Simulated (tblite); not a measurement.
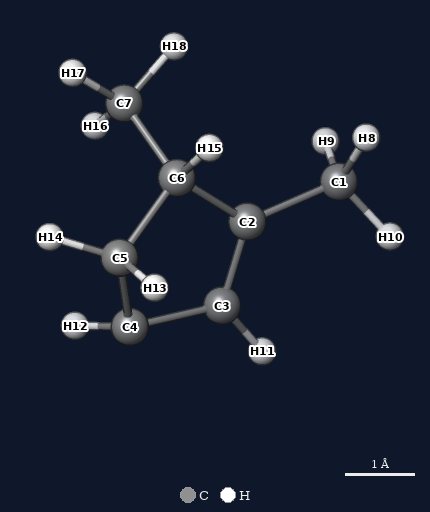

Starting structure of C7H11 (multiplicity 2). A ball-and-stick model, seen at a tilt.

Level of theory: tblite 0.8.0, GFN2-xTB geometry optimisation, gas phase.

```xyz
18

C     2.1875   -0.3168   -0.1846
C     0.6745   -0.4622   -0.1003
C     0.0477   -1.5091   -0.6324
C    -1.4233   -1.3942   -0.4016
C    -1.5192   -0.4053    0.7433
C    -0.2891    0.4508    0.5775
C    -0.5219    1.7352   -0.1435
H     2.5568    0.1600    0.7759
H     2.3903    0.3204   -1.0497
H     2.6712   -1.3066   -0.2360
H     0.5368   -2.3171   -1.1860
H    -1.9928   -1.1187   -1.2889
H    -1.3804   -0.9936    1.6783
H    -2.4210    0.1966    0.7479
H     0.0735    0.7070    1.6001
H    -0.7996    1.5709   -1.1911
H    -1.2454    2.3841    0.3936
H     0.4456    2.3049   -0.1143
```

What does the optimiser find from here?

Answer. The atom that moves furthest after the best rigid fit is H12 (1.35 Å). Largest moves by element: H 1.35 Å, C 0.31 Å. Among the contacts that change: C3–C4 1.493 → 1.374 Å, C2–C3 1.331 → 1.381 Å, C1–H8 1.134 → 1.091 Å, C6–C7 1.491 → 1.532 Å. Bond angles that change, for instance: C3–C4–H12 114.1° → 126.6°, C5–C4–H12 114.6° → 123.0°, C3–C4–C5 103.3° → 110.3°. The energy falls by 27.2 kcal/mol in 92 geometry steps. Cost: 0.44 s on 1 thread of Arm Neoverse V2, with other jobs on the host.

The structure at the end:

```xyz
18

C     2.1324   -0.1851   -0.2833
C     0.6897   -0.4894   -0.1273
C     0.0042   -1.5773   -0.6307
C    -1.3272   -1.5324   -0.2960
C    -1.6183   -0.3099    0.5096
C    -0.2563    0.4085    0.6231
C    -0.2933    1.8279    0.0477
H     2.5565    0.1698    0.6571
H     2.2878    0.6019   -1.0265
H     2.6786   -1.0679   -0.6085
H     0.4604   -2.3621   -1.2108
H    -2.0792   -2.2517   -0.5612
H    -2.0280   -0.5669    1.4910
H    -2.3605    0.3236    0.0141
H     0.0557    0.4830    1.6730
H    -0.5642    1.7977   -1.0054
H    -1.0262    2.4315    0.5790
H     0.6792    2.3052    0.1434
```

The end point in the same view:

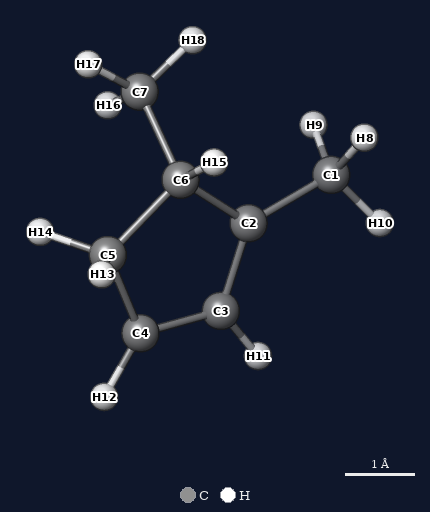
